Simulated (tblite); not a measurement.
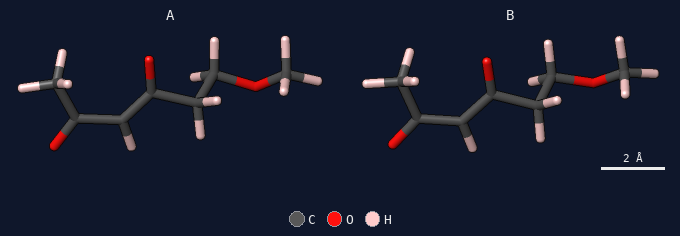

Two geometries of C$_{7}$H$_{11}$O$_{3}$ (charge −1), drawn at one scale. One is the start of a relaxation, the other its converged end. The picture is a stick view, seen at a tilt.

The calculation used GFN2-xTB geometry optimisation, gas phase in tblite 0.8.0. 

Q: Which of the two is the end point?

A: Structure B is the relaxed one. Over 79 geometry steps the energy falls by 33.5 kJ/mol. The largest move after the best rigid fit is that of an H atom, 0.28 Å. By element the largest moves are H 0.28 Å, C 0.17 Å, O 0.14 Å. Some distances before and after: C–C 1.497 → 1.410 Å, C–C 1.360 → 1.393 Å, C–O 1.458 → 1.425 Å, C–O 1.419 → 1.399 Å. Among the angles between lasting bonds that change: H–C–H 103.6° → 109.3°, C–C–O 117.9° → 123.4°, C–C–C 112.6° → 107.9°. Cost: 2 s on 1 thread of Intel(R) Xeon(R) Processor @ 2.50GHz, with other jobs on the host.
